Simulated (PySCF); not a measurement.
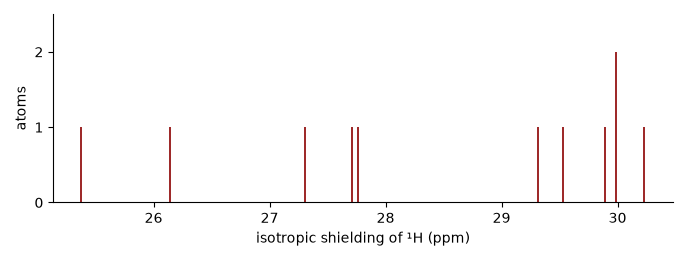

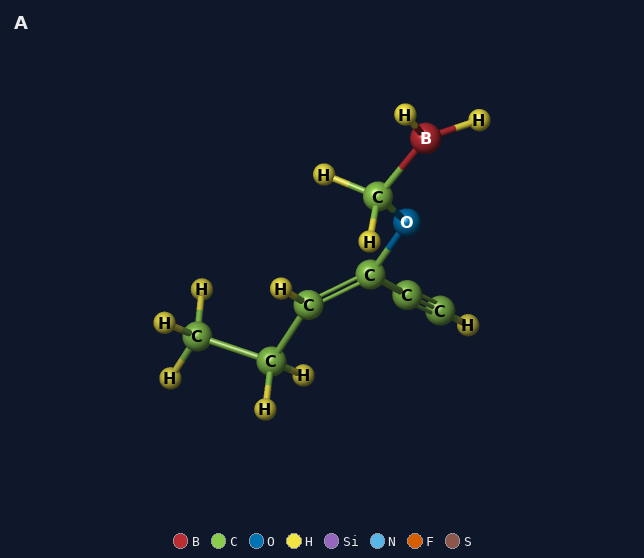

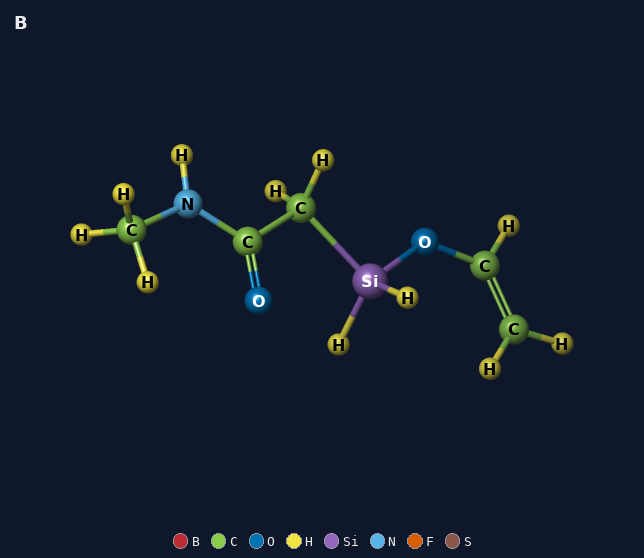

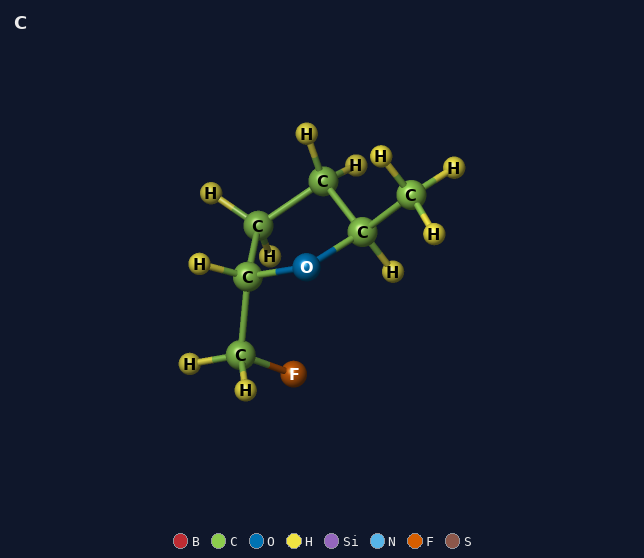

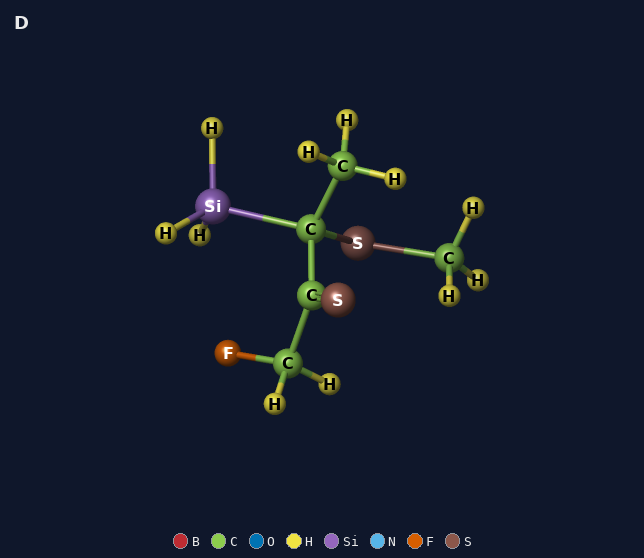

The sticks are computed shieldings of one of the molecules, for one fixed geometry (GFN2-xTB) with near-equal lines merged to their mean. Low shielding means a high chemical shift. Method: GIAO PBE0/pcSseg-1 NMR shielding, non-relativistic, gas phase (PySCF 2.14.0).

> Which molecule gives this pattern?

D, `CS[C@@](C)([SiH3])C(=S)CF`. Its 11 H atoms give lines at 25.38, 26.14, 27.31, 27.71, 27.76, 29.32, 29.53, 29.89, 29.99 (2 atoms), 30.23 ppm.

The geometry is semi-empirical. Around B, Si such bond lengths and angles can be off by a tenth of an ångström or more and by several degrees, and values that hang on the shape move with them.

Time and hardware: 4 timed runs behind this (PBE0/pcSseg-1 NMR shielding; inputs of 19 to 20 atoms) took 53 s to 1.8 min of wall time each, on one thread of Arm Neoverse N1. The hosts were shared with other jobs.
